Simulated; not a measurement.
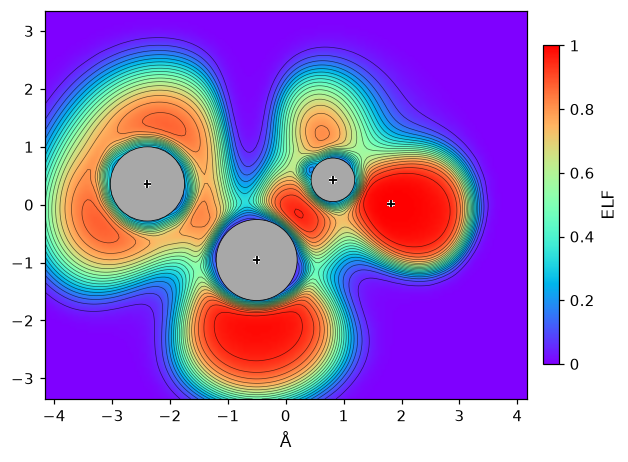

The electron localisation function on a plane through atoms (crosses mark nuclei in the plane; grey discs cover the cores).

All numbers below come from an electronic-structure code, isolated molecule in a Gaussian basis; Kohn-Sham density functional theory, functional PBE0.

Candidates:
A. C2H6F2Ge
B. C2H5Sn (charge −1)
C. CH3BrSiZn

Which system is this?

Answer. Candidate C: CH3BrSiZn on the plane of atoms C1, Si3 and Br2, which holds C, Br, Si and H. C–Si (1.91 Å): the ELF peaks at about 0.95 between the atoms: a shared electron pair. Si–Br (2.30 Å): the ELF peaks at about 0.80 between the atoms: a shared but strongly polarised pair.

Time and hardware: 3 timed runs behind this (inputs of 7 to 11 atoms) took 3.9 to 13 s of wall time each, on 2 threads of Arm Neoverse V2. The hosts were shared with other jobs. The program was a development build.
